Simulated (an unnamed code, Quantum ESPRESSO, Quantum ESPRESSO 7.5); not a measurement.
**STM maps of W(100), 3 layers, 2×2 cell, Cl on a top site**

Aim: filled- and empty-state images of W(100), 3 layers, 2×2 cell, Cl on a top site in the Tersoff-Hamann picture.

Calculated with Quantum ESPRESSO 7.5; plane-wave DFT, PBE, GBRV ultrasoft pseudopotentials (geometry and cross-check by the unnamed code with PAW datasets; geometry under PBE).

### 1. The structure

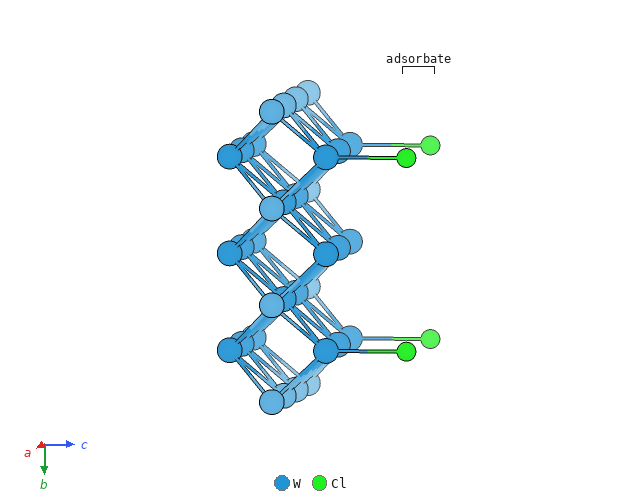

Start, viewed from the side, with the c axis across the page; tungsten blue, chlorine green. Some periodic images of atoms are drawn too.

The cell holds 13 atoms: 12 W and 1 Cl. Its edges and angles: a = 6.320 Å, b = 6.320 Å, c = 20.160 Å, α = 90.0°, β = 90.0°, γ = 90.0°. It derives from W. Vacuum lies along c.

This run has no spin polarisation although its electron count is odd. A spin-polarised state was not tried and may lie lower.

### 2. Relaxation with the unnamed code

A relaxation in the unnamed code fixes the structure of this slab for the runs on it.

File input.yaml:

```yaml
crystal:
  lattice:
    - [6.32, 0.0, 0.0]
    - [0.0, 6.32, 0.0]
    - [0.0, 0.0, 20.16]
  atoms:
    - { symbol: W, position: [0.0, 0.0, 0.3720238095] }
    - { symbol: W, position: [0.0, 0.5, 0.3720238095] }
    - { symbol: W, position: [0.5, 0.0, 0.3720238095] }
    - { symbol: W, position: [0.5, 0.5, 0.3720238095] }
    - { symbol: W, position: [0.25, 0.25, 0.4503968254] }
    - { symbol: W, position: [0.25, 0.75, 0.4503968254] }
    - { symbol: W, position: [0.75, 0.25, 0.4503968254] }
    - { symbol: W, position: [0.75, 0.75, 0.4503968254] }
    - { symbol: W, position: [0.0, 0.0, 0.5287698413] }
    - { symbol: W, position: [0.0, 0.5, 0.5287698413] }
    - { symbol: W, position: [0.5, 0.0, 0.5287698413] }
    - { symbol: W, position: [0.5, 0.5, 0.5287698413] }
    - { symbol: Cl, position: [0.0, 0.0, 0.6597222222] }
kpoints:
  mp_grid: { grid: [4, 4, 1] }
hamiltonian:
  xc: pbe
scf:
  occupations: { method: fermi_dirac, width: 0.05 }
  convergence: { dr2_threshold: 1.0e-08 }
relax:
  f_tol: 0.02
  constraints: [{ sites: [0, 1, 2, 3] }]
output:
  write_potential: true
  write_density: true
  volumetric_format: npy
```

On the command line:

```console
$ dft run input.yaml --threads 4 --pin off --max-ram 8192MiB --backend cpu --events-out ev --progress --plain --runs-dir out
```

Numbers of over 12 decimals in the logs are rounded to 6 here.

The log of the run:

```text
Engine: dft, aarch64-unknown-linux-gnu
Pseudopotentials: kind: paw
Pseudopotential: W, paw, valence charge 14, recommended cutoff 420 eV (normal), W.paw
Pseudopotential: Cl, paw, valence charge 7, recommended cutoff 420 eV (normal), Cl.paw
Functional definition: PBE
  parameter kappa = 0.804
  parameter beta = 0.066725
  exchange = pbe_x(kappa = kappa, mu = beta*pi^2/3)
  correlation = pbe_c(beta = beta)
Crystal: 13 atoms, lattice volume = 805.239 Å³
Basis set: ecut = 420 eV, 15767 PW (Γ), exchange–correlation on 90×90×270 points (8 copies of the dense FFT grid, shifted against one another)
Bands: 105, of which v1, the nominal top of the filled ones, is band 88 counted from 1 (87 counted from 0)
Symmetry: 8 space group operations
Space group: P4mm (ITA 99), of the structure as read, at distance tolerance 9.3e-5 Å
k-points: 6 of 16
Non-local potential: W, projectors of the file, l = 0: 3, l = 1: 2, l = 2: 2, l = 3: 1
Non-local potential: Cl, projectors of the file, l = 0: 2, l = 1: 2, l = 2: 2
PAW form: soft (Blöchl's): semilocal exchange-correlation on the pseudo side does not see the compensation charge
PAW one-centre angular grid: W, 590 points (default); XC on 64 Gauss nodes
PAW one-centre angular grid: Cl, 110 points (default); XC on 64 Gauss nodes
Initial density: superposition of atomic densities (neutral atoms: chi_scale 0, normalization atom), corrected by the library's trained network
Initial wavefunctions: pseudopotential atomic-orbital guess
Functional: x = pbe(κ = 0.804, μ = 0.219515), c = pbe(β = 0.066725)
SCF iter   1: F=—  HF=-125678.815969 eV  |F-HF|=—  |Δ(HF+E_count)|=         —  Δρ=5.98e-3  dr2=1.54e0  ethr=1.77e-3  ⟨swp⟩=13.0  Hψ=3141  notcnv=0
preconditioner: auto → LDOS  [metal: Δε(μ)=0.061 eV  Ē_g=4.030 eV  σ=0.050 eV  W_gap=0.28  n_scr=120 (ndim 8)  ℏωp=11.6 eV  f_vac=0.606  D(μ)=16.66/eV (n_scr^D=92)  β→1.0]
SCF iter   2: F=—  HF=-125678.688257 eV  |F-HF|=—  |Δ(HF+E_count)|=   1.28e-1  Δρ=3.12e-3  dr2=2.66e-1  ethr=8.83e-4  ⟨swp⟩=3.3  Hψ=1102  notcnv=0  defer=1
SCF iter   3: F=—  HF=-125678.666908 eV  |F-HF|=—  |Δ(HF+E_count)|=   2.13e-2  Δρ=1.01e-3  dr2=4.04e-2  ethr=1.52e-4  ⟨swp⟩=3.2  Hψ=1006  notcnv=0  defer=1
SCF iter   4: F=—  HF=-125678.663435 eV  |F-HF|=—  |Δ(HF+E_count)|=   3.47e-3  Δρ=2.76e-4  dr2=1.67e-3  ethr=2.31e-5  ⟨swp⟩=2.2  Hψ=863  notcnv=0  defer=1
SCF iter   5: F=—  HF=-125678.663395 eV  |F-HF|=—  |Δ(HF+E_count)|=   3.93e-5  Δρ=1.18e-4  dr2=4.19e-4  ethr=9.55e-7  ⟨swp⟩=3.5  Hψ=1381  notcnv=0  defer=1
SCF iter   6: F=—  HF=-125678.663395 eV  |F-HF|=—  |Δ(HF+E_count)|=   5.65e-7  Δρ=3.54e-5  dr2=6.21e-5  ethr=2.40e-7  ⟨swp⟩=2.0  Hψ=862  notcnv=0  defer=1
SCF iter   7: F=—  HF=-125678.663386 eV  |F-HF|=—  |Δ(HF+E_count)|=   8.45e-6  Δρ=1.40e-5  dr2=3.99e-6  ethr=3.55e-8  ⟨swp⟩=2.0  Hψ=867  notcnv=0  defer=1
SCF iter   8: F=—  HF=-125678.663341 eV  |F-HF|=—  |Δ(HF+E_count)|=   4.52e-5  Δρ=5.41e-6  dr2=4.35e-7  ethr=2.28e-9  ⟨swp⟩=2.7  Hψ=976  notcnv=0  defer=1
SCF iter   9: F=—  HF=-125678.663342 eV  |F-HF|=—  |Δ(HF+E_count)|=   3.64e-7  Δρ=2.12e-6  dr2=7.51e-8  ethr=2.49e-10  ⟨swp⟩=2.3  Hψ=1003  notcnv=0  defer=1
SCF iter  10: F=-125678.663342 eV  HF=-125678.663342 eV  |F-HF|=4.50e-9  |Δ(HF+E_count)|=   5.18e-8  Δρ=5.88e-7  dr2=7.86e-9  ethr=5.71e-12  ⟨swp⟩=9.7  Hψ=4907  notcnv=0
SCF 1 converged in 10 iterations: F = -125678.663342 eV  dr2 = 7.86e-9
  greatest PAW one-centre occupation: 1.000 electrons in one spin orbital (limit 2), on the W atom at site 6 (counted from 0), in its partial waves of l = 0
relax step   1: F+E_penalty+E_count = -125678.66334164 eV  Δ(F+E_penalty+E_count) = +0.000e0 eV  max|allowed force component| = 1.973e0 eV/Å  Δτ_max = 0.0000 Å  (10 SCF iters, accepted)
Initial density: handed on by an earlier stage of this run
Initial wavefunctions: those handed on with the density
iter 1 solved again at ethr=2.18e-3 eV; its pass at ethr=3.10e-3 eV (dr2=3.82e0 eV) is discarded
SCF iter   1: F=—  HF=-125679.488207 eV  |F-HF|=—  |Δ(HF+E_count)|=         —  Δρ=1.07e-2  dr2=3.68e0  ethr=2.18e-3  ⟨swp⟩=1.5  Hψ=2286  notcnv=0  defer=1
preconditioner: auto → LDOS  [metal: Δε(μ)=0.031 eV  Ē_g=4.236 eV  σ=0.050 eV  W_gap=0.15  n_scr=120 (ndim 8)  ℏωp=11.6 eV  f_vac=0.619  D(μ)=18.46/eV (n_scr^D=104)  β→1.0]
SCF iter   2: F=—  HF=-125679.377401 eV  |F-HF|=—  |Δ(HF+E_count)|=   1.11e-1  Δρ=5.55e-3  dr2=7.41e-1  ethr=2.11e-3  ⟨swp⟩=3.0  Hψ=1115  notcnv=0  defer=4
SCF iter   3: F=—  HF=-125679.289198 eV  |F-HF|=—  |Δ(HF+E_count)|=   8.82e-2  Δρ=1.93e-3  dr2=1.13e-1  ethr=4.23e-4  ⟨swp⟩=3.2  Hψ=1139  notcnv=0  defer=5
SCF iter   4: F=—  HF=-125679.276944 eV  |F-HF|=—  |Δ(HF+E_count)|=   1.23e-2  Δρ=4.06e-4  dr2=4.87e-3  ethr=6.48e-5  ⟨swp⟩=2.5  Hψ=1059  notcnv=0  defer=5
SCF iter   5: F=—  HF=-125679.276495 eV  |F-HF|=—  |Δ(HF+E_count)|=   4.50e-4  Δρ=1.36e-4  dr2=3.51e-4  ethr=2.78e-6  ⟨swp⟩=2.7  Hψ=1060  notcnv=0  defer=5
SCF iter   6: F=—  HF=-125679.276591 eV  |F-HF|=—  |Δ(HF+E_count)|=   9.69e-5  Δρ=5.45e-5  dr2=6.57e-5  ethr=2.00e-7  ⟨swp⟩=2.0  Hψ=872  notcnv=0  defer=5
SCF iter   7: F=—  HF=-125679.276604 eV  |F-HF|=—  |Δ(HF+E_count)|=   1.30e-5  Δρ=1.76e-5  dr2=6.92e-6  ethr=3.75e-8  ⟨swp⟩=2.0  Hψ=885  notcnv=0  defer=5
SCF iter   8: F=—  HF=-125679.276530 eV  |F-HF|=—  |Δ(HF+E_count)|=   7.40e-5  Δρ=6.67e-6  dr2=8.92e-7  ethr=3.95e-9  ⟨swp⟩=2.0  Hψ=954  notcnv=0  defer=5
SCF iter   9: F=—  HF=-125679.276531 eV  |F-HF|=—  |Δ(HF+E_count)|=   1.58e-7  Δρ=2.68e-6  dr2=1.40e-7  ethr=5.10e-10  ⟨swp⟩=2.5  Hψ=1017  notcnv=0  defer=5
SCF iter  10: F=—  HF=-125679.276531 eV  |F-HF|=—  |Δ(HF+E_count)|=   6.19e-8  Δρ=9.28e-7  dr2=1.57e-8  ethr=8.01e-11  ⟨swp⟩=2.7  Hψ=1031  notcnv=0  defer=5
SCF iter  11: F=-125679.276531 eV  HF=-125679.276531 eV  |F-HF|=1.34e-9  |Δ(HF+E_count)|=   1.39e-8  Δρ=2.97e-7  dr2=2.45e-9  ethr=5.71e-12  ⟨swp⟩=10.8  Hψ=4617  notcnv=0
SCF 2 converged in 11 iterations: F = -125679.276531 eV  dr2 = 2.45e-9
  greatest PAW one-centre occupation: 1.000 electrons in one spin orbital (limit 2), on the W atom at site 0 (counted from 0), in its partial waves of l = 0
relax step   2: F+E_penalty+E_count = -125679.27653064 eV  Δ(F+E_penalty+E_count) = -6.132e-1 eV  max|allowed force component| = 1.402e0 eV/Å  Δτ_max = 0.1940 Å  (11 SCF iters, accepted)
iter 1 solved again at ethr=6.36e-4 eV; its pass at ethr=3.10e-3 eV (dr2=1.11e0 eV) is discarded
SCF iter   1: F=—  HF=-125679.526882 eV  |F-HF|=—  |Δ(HF+E_count)|=         —  Δρ=4.79e-3  dr2=1.06e0  ethr=6.36e-4  ⟨swp⟩=1.8  Hψ=1986  notcnv=0  defer=6
preconditioner: auto → LDOS  [metal: Δε(μ)=0.064 eV  Ē_g=4.263 eV  σ=0.050 eV  W_gap=0.29  n_scr=120 (ndim 8)  ℏωp=11.6 eV  f_vac=0.620  D(μ)=19.83/eV (n_scr^D=120)  β→1.0]
SCF iter   2: F=—  HF=-125679.460358 eV  |F-HF|=—  |Δ(HF+E_count)|=   6.65e-2  Δρ=2.89e-3  dr2=1.16e-1  ethr=6.08e-4  ⟨swp⟩=2.8  Hψ=1105  notcnv=0  defer=6
SCF iter   3: F=—  HF=-125679.431768 eV  |F-HF|=—  |Δ(HF+E_count)|=   2.86e-2  Δρ=1.21e-3  dr2=2.48e-2  ethr=6.63e-5  ⟨swp⟩=3.0  Hψ=1381  notcnv=0  defer=6
SCF iter   4: F=—  HF=-125679.426031 eV  |F-HF|=—  |Δ(HF+E_count)|=   5.74e-3  Δρ=2.66e-4  dr2=1.29e-3  ethr=1.42e-5  ⟨swp⟩=2.7  Hψ=1075  notcnv=0  defer=6
SCF iter   5: F=—  HF=-125679.425918 eV  |F-HF|=—  |Δ(HF+E_count)|=   1.13e-4  Δρ=1.12e-4  dr2=3.50e-4  ethr=7.39e-7  ⟨swp⟩=3.0  Hψ=918  notcnv=0  defer=6
SCF iter   6: F=—  HF=-125679.425911 eV  |F-HF|=—  |Δ(HF+E_count)|=   7.38e-6  Δρ=3.90e-5  dr2=3.86e-5  ethr=2.00e-7  ⟨swp⟩=2.0  Hψ=871  notcnv=0  defer=6
SCF iter   7: F=—  HF=-125679.425918 eV  |F-HF|=—  |Δ(HF+E_count)|=   7.43e-6  Δρ=1.59e-5  dr2=6.31e-6  ethr=2.20e-8  ⟨swp⟩=2.2  Hψ=908  notcnv=0  defer=6
SCF iter   8: F=—  HF=-125679.425845 eV  |F-HF|=—  |Δ(HF+E_count)|=   7.31e-5  Δρ=4.95e-6  dr2=5.26e-7  ethr=3.61e-9  ⟨swp⟩=2.0  Hψ=976  notcnv=0  defer=6
SCF iter   9: F=—  HF=-125679.425845 eV  |F-HF|=—  |Δ(HF+E_count)|=   1.80e-7  Δρ=2.09e-6  dr2=9.24e-8  ethr=3.01e-10  ⟨swp⟩=2.0  Hψ=1066  notcnv=0  defer=6
SCF iter  10: F=—  HF=-125679.425845 eV  |F-HF|=—  |Δ(HF+E_count)|=   5.08e-8  Δρ=6.63e-7  dr2=1.10e-8  ethr=5.28e-11  ⟨swp⟩=2.0  Hψ=854  notcnv=0  defer=6
SCF iter  11: F=-125679.425845 eV  HF=-125679.425845 eV  |F-HF|=1.46e-10  |Δ(HF+E_count)|=   1.02e-8  Δρ=2.63e-7  dr2=1.40e-9  ethr=5.71e-12  ⟨swp⟩=10.5  Hψ=4488  notcnv=0
SCF 3 converged in 11 iterations: F = -125679.425845 eV  dr2 = 1.40e-9
relax step   3: F+E_penalty+E_count = -125679.42584530 eV  Δ(F+E_penalty+E_count) = -1.493e-1 eV  max|allowed force component| = 8.449e-1 eV/Å  Δτ_max = 0.1949 Å  (11 SCF iters, accepted)
[...]
relax step   4: F+E_penalty+E_count = -125679.46568985 eV  Δ(F+E_penalty+E_count) = -3.984e-2 eV  max|allowed force component| = 6.935e-2 eV/Å  Δτ_max = 0.0687 Å  (10 SCF iters, accepted)
SCF iter   1: F=—  HF=-125679.467980 eV  |F-HF|=—  |Δ(HF+E_count)|=         —  Δρ=7.25e-4  dr2=2.28e-2  ethr=5.55e-5  ⟨swp⟩=2.3  Hψ=1008  notcnv=0  defer=6
preconditioner: auto → LDOS  [metal: Δε(μ)=0.047 eV  Ē_g=4.304 eV  σ=0.050 eV  W_gap=0.22  n_scr=120 (ndim 8)  ℏωp=11.6 eV  f_vac=0.621  D(μ)=21.56/eV (n_scr^D=138)  β→1.0]
SCF iter   2: F=—  HF=-125679.467133 eV  |F-HF|=—  |Δ(HF+E_count)|=   8.47e-4  Δρ=2.22e-4  dr2=1.43e-3  ethr=1.31e-5  ⟨swp⟩=1.5  Hψ=730  notcnv=0  defer=6
SCF iter   3: F=—  HF=-125679.467178 eV  |F-HF|=—  |Δ(HF+E_count)|=   4.53e-5  Δρ=1.82e-4  dr2=1.15e-3  ethr=8.15e-7  ⟨swp⟩=3.0  Hψ=1259  notcnv=0  defer=6
SCF iter   4: F=—  HF=-125679.467016 eV  |F-HF|=—  |Δ(HF+E_count)|=   1.62e-4  Δρ=3.20e-5  dr2=2.45e-5  ethr=6.59e-7  ⟨swp⟩=2.0  Hψ=939  notcnv=0  defer=6
SCF iter   5: F=—  HF=-125679.466917 eV  |F-HF|=—  |Δ(HF+E_count)|=   9.92e-5  Δρ=9.28e-6  dr2=1.08e-6  ethr=1.40e-8  ⟨swp⟩=2.3  Hψ=955  notcnv=0  defer=6
SCF iter   6: F=—  HF=-125679.466854 eV  |F-HF|=—  |Δ(HF+E_count)|=   6.31e-5  Δρ=2.97e-6  dr2=1.95e-7  ethr=6.19e-10  ⟨swp⟩=2.3  Hψ=1076  notcnv=0  defer=6
SCF iter   7: F=—  HF=-125679.466854 eV  |F-HF|=—  |Δ(HF+E_count)|=   1.30e-7  Δρ=1.18e-6  dr2=2.06e-8  ethr=1.12e-10  ⟨swp⟩=2.0  Hψ=871  notcnv=0  defer=6
SCF iter   8: F=-125679.466854 eV  HF=-125679.466854 eV  |F-HF|=2.65e-9  |Δ(HF+E_count)|=   3.18e-8  Δρ=3.46e-7  dr2=1.98e-9  ethr=5.71e-12  ⟨swp⟩=11.2  Hψ=4662  notcnv=0
SCF 5 converged in 8 iterations: F = -125679.466854 eV  dr2 = 1.98e-9
relax step   5: F+E_penalty+E_count = -125679.46685400 eV  Δ(F+E_penalty+E_count) = -1.164e-3 eV  max|allowed force component| = 1.463e-2 eV/Å  Δτ_max = 0.0067 Å  (8 SCF iters, accepted)
NSCF: frozen V_eff on 6 k-points
the band table was solved once a step of the walk had ended and its energy, with any forces and stress, was formed, with the checks that follow a solve (3092 applications of the Hamiltonian). They found nothing against the state; the energy, forces and stress were not computed again (output.eigenvalues in the input reference)
WARN: The output density's exchange-correlation potential varies sharply where the density is thin. Do not read a vacuum level from v_tot or v_xc, or from such a field of the output density. On a cell that repeats whose density bears no net charge and no dipole along the vacuum's axis use v_es (v_loc + v_h of the components); under efield.dipole_correction with no amplitude use v_es + v_field, which holds any externa [...]
SCF converged after 8 iterations
Free energy (F): -125679.466854 eV
Harris-Foulkes:  -125679.466854 eV  (|F-HF|=2.65e-9)
Internal energy: -125679.290850 eV  (E = F + TS)
E sigma→0 (E₀):  -125679.378852 eV
Entropy (-TS):   -0.176004 eV (-13.539 meV/atom)
Fermi energy:    2.462293 eV
--- Per-component energies (eV) ---
  E_band       = -4356.382250
  E_kinetic    = 5526.622279
  E_local      = -140482.443951  (includes V_loc(G=0)·N_el)
  E_nonlocal   = 57.334836
  E_hartree    = 67497.151461
  E_xc         = -3284.410736
  E_vxc        = -2953.222366  (∫ρ·V_xc dr)
  E_paw        = -103412.022003  (= ΣΔE_a)
  E_vpaw       = -1498.974750  (= ΣTr[D̂ρ^β])
  E_aug_tail   = -0.000589  (compensation charges beyond the density's cutoff)
  E_ewald      = 48418.477853
  E_smearing   = -0.176004  (= −TS)
  E_closure    = 0.000000  (closes the sum)
  Σ components = -125679.466854   (vs F -125679.466854, Δ=0.00e0)
--- Forces (eV/Å), atoms counted from 1 ---
  atom   1  W      0.00000000     0.00000000     0.00130914
  atom   2  W      0.00000000     0.00000000     0.00798160
  atom   3  W     -0.00000000    -0.00000000     0.00798160
  atom   4  W     -0.00000000     0.00000000    -0.01530394
  atom   5  W      0.01189488     0.01189488     0.00287108
  atom   6  W      0.01189488    -0.01189488     0.00287108
  atom   7  W     -0.01189488     0.01189488     0.00287108
  atom   8  W     -0.01189488    -0.01189488     0.00287108
  atom   9  W      0.00000000     0.00000000     0.01463414
  atom  10  W     -0.00000000     0.00000000    -0.00370576
  atom  11  W     -0.00000000     0.00000000    -0.00370576
  atom  12  W     -0.00000000    -0.00000000    -0.00657677
  atom  13  Cl    -0.00000000     0.00000000    -0.01412520
  max |Σ_I F_I| component: 2.66e-5 eV/Å
--- Band table (eV; the first three rows and the last of 6) ---
  k-point 0: bands = [... 84 lower, 2.5044, 2.5044, 2.5265, 2.5543, 2.5998, 3.3953, 3.3953, 3.5024, ... 13 higher]
  k-point 1: bands = [... 84 lower, 2.5378, 2.6274, 2.7290, 2.8178, 2.8785, 2.9190, 3.0133, 3.0634, ... 13 higher]
  k-point 2: bands = [... 84 lower, 2.2355, 2.2534, 2.3608, 2.5365, 2.6445, 2.8533, 2.8981, 3.0869, ... 13 higher]
  k-point 5: bands = [... 84 lower, 2.0365, 2.0704, 2.0704, 2.0836, 2.1585, 2.2689, 2.3330, 2.3330, ... 13 higher]
--- Relaxed structure (5 steps of the walk, 5 accepted, 0 SCFs on fresh bases) ---
  F+E_penalty+E_count = -125679.46685400 eV   max|allowed force component| = 1.463e-2 eV/Å
  atoms:
    - { symbol: W, position: [0.0, 0.0, 0.3720238095] }
    - { symbol: W, position: [0.0, 0.500000, 0.3720238095] }
    - { symbol: W, position: [0.500000, 0.0, 0.3720238095] }
    - { symbol: W, position: [0.500000, 0.500000, 0.3720238095] }
    - { symbol: W, position: [0.249156, 0.249156, 0.446158] }
    - { symbol: W, position: [0.249156, 0.750844, 0.446158] }
    - { symbol: W, position: [0.750844, 0.249156, 0.446158] }
    - { symbol: W, position: [0.750844, 0.750844, 0.446158] }
    - { symbol: W, position: [-2.5645332807996223e-18, 0, 0.524632] }
    - { symbol: W, position: [-6.237388044122033e-18, 0.500000, 0.518706] }
    - { symbol: W, position: [0.500000, 0, 0.518706] }
    - { symbol: W, position: [0.500000, 0.500000, 0.518890] }
    - { symbol: Cl, position: [-1.2442714152971916e-17, 0, 0.639645] }
```

Elapsed: 58 s, on 4 threads of Arm Neoverse V2, shared host; peak memory 1.8 GiB.

Step by step:

```csv
step,energy less that of the first step (eV),largest force component (eV/Å)
1,0.0000,1.9731
2,-0.6132,1.4019
3,-0.7625,0.8449
4,-0.8023,0.0693
5,-0.8035,0.0146
```

Forces are held to the 8 operations that the run works with; a distortion that breaks them can't arise in this run.

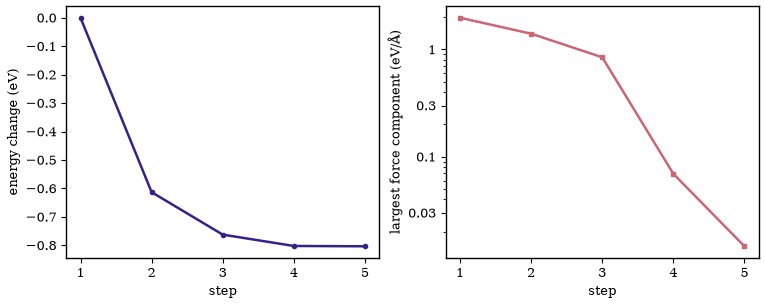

Energy and largest force along the relaxation.

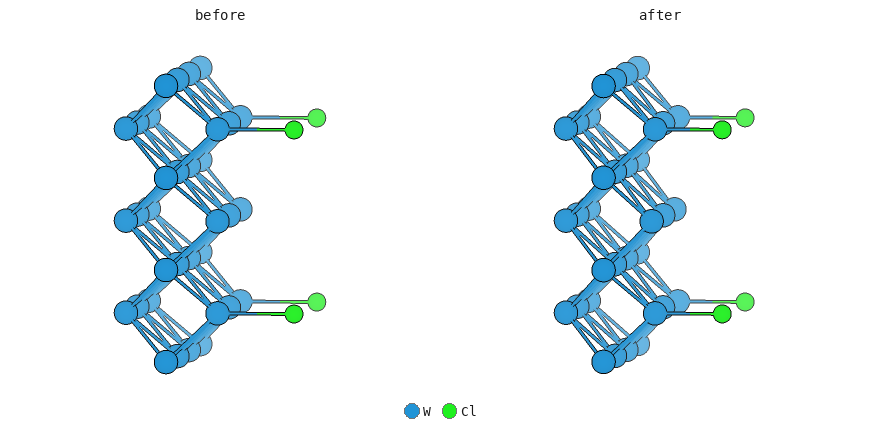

The structure before and after the relaxation, drawn at the same scale.

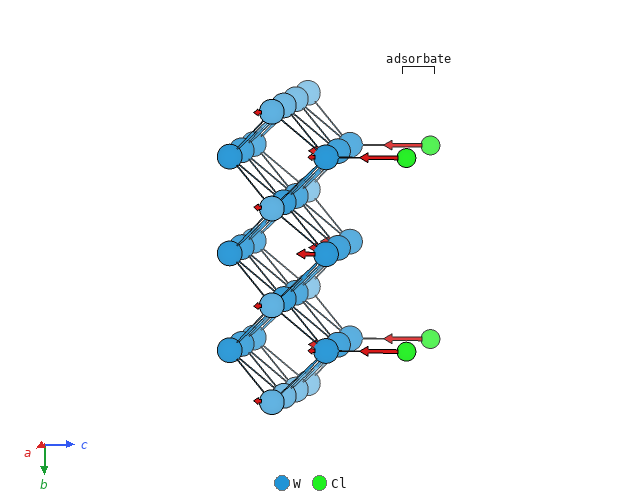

Displacements in the relaxation, exaggerated; the longest in the cell stands for 0.40 Å. Some periodic images of atoms are drawn too.

The atoms that moved most (Å):

```csv
atom,dx,dy,dz,length
Cl13,0.000,0.000,-0.405,0.405
W10,0.000,0.000,-0.203,0.203
W11,0.000,0.000,-0.203,0.203
W12,0.000,0.000,-0.199,0.199
W5,-0.005,-0.005,-0.085,0.086
W6,-0.005,0.005,-0.085,0.086
W7,0.005,-0.005,-0.085,0.086
W8,0.005,0.005,-0.085,0.086
```

The relaxation lowers the energy by 62 meV an atom. Held were the atoms numbered 1, 2, 3 and 4; the forces quoted are those on the free ones.

Numbers from this step:

```
free energy             : -125679.4669 eV
energy at zero smearing : -125679.3789 eV
smearing term TS        : 0.1760 eV
Fermi energy            : 2.462 eV
symmetry operations     : 8
```

[end of part 1 of 4]

[Logs are printed without paths, hosts, clocks, repeated set-up lines and the standing remarks that a program may print on its own settings, such as how far it seeks lower states.]

[Hosts, paths, dates, database ids (printed as entryN), source tags and the programs' standing remarks are cut or masked in the printed files.]

[Maps of the electrostatic potential energy from the unnamed code leave out the sawtooth potential of an applied field or a dipole correction, so their vacuum need not be flat; planar profiles and work functions include it.]
